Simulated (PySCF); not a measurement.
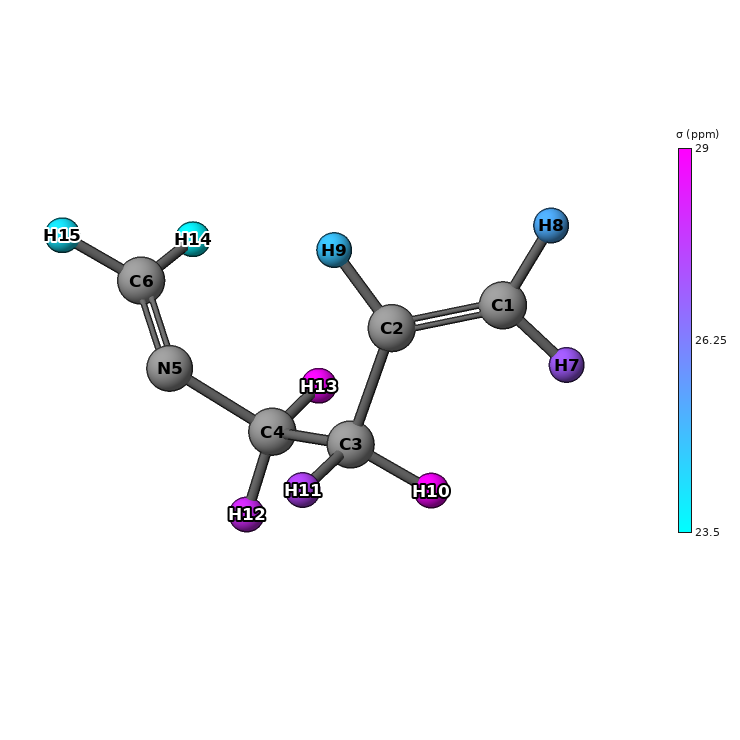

Atoms are coloured by their isotropic NMR shieldings (H only, the others grey). Geometry: a frame of a GFN2-xTB molecular-dynamics simulation, not a minimum. Level of theory: GIAO PBE0/pcSseg-1 NMR shielding, non-relativistic, gas phase (PySCF 2.14.0).

Which H atom is the most shielded (lowest chemical shift)?

H10 (28.87 ppm).

Which H atom is the least shielded (highest chemical shift)?

H14 (23.72 ppm).

How wide is the range of H shifts?

5.15 ppm.

Give the isotropic NMR shieldings of the H atoms atom by atom.

```json
{"atom": "H7", "σ (ppm)": "27.01"}
{"atom": "H8", "σ (ppm)": "25.24"}
{"atom": "H9", "σ (ppm)": "24.78"}
{"atom": "H10", "σ (ppm)": "28.87"}
{"atom": "H11", "σ (ppm)": "27.49"}
{"atom": "H12", "σ (ppm)": "28.07"}
{"atom": "H13", "σ (ppm)": "28.83"}
{"atom": "H14", "σ (ppm)": "23.72"}
{"atom": "H15", "σ (ppm)": "24.03"}
```

Timing: the PBE0/pcSseg-1 NMR shielding run behind this (15 atoms in its input) took 44 s of wall time on one thread (processor not recorded).
